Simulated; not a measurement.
# States layer by layer in H/Mo(100)

The density of states of H/Mo(100), projected onto the atoms of each layer (PBE, 6 × 6 k-points in the plane). Symbols along the top name the layers, the dashed line is the Fermi level. The brightest or darkest 1 % of values share one colour.

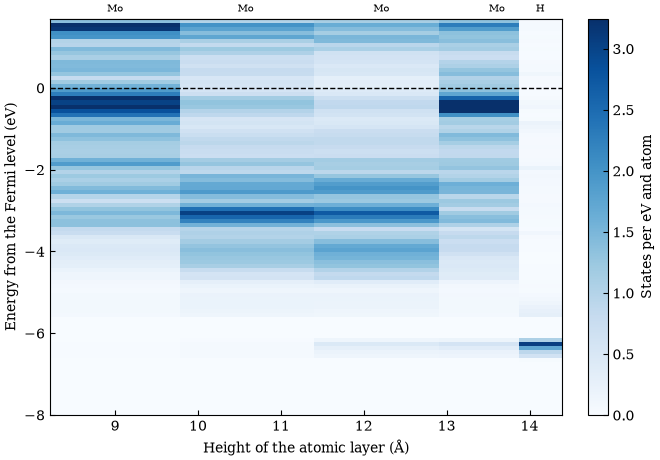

The filled H states in this window gather around −6.5 eV: 66 % of them lie within 0.75 eV of it. Within 1 eV of the Fermi level the Mo layer at 9.0 Å has the most states, 1.86 per eV and atom, and the H layer at 14.1 Å (one atom a cell, where full layers have four) the fewest, 0.06. There is one H atom to 39.7 Å² of surface. H sits on the upper face alone, in hollows; whether it would rather sit elsewhere isn't told here. The lower face is bare. Only some of the empty bands were computed, so the map stops below the last of them and may lack states near its top.

The run (relaxation of atoms and DOS, PBE, Mo16H, 17 atoms, k-mesh 6×6×1, cutoff 420 eV) took 3.4 min on 4 threads of Arm Neoverse V1, shared host.
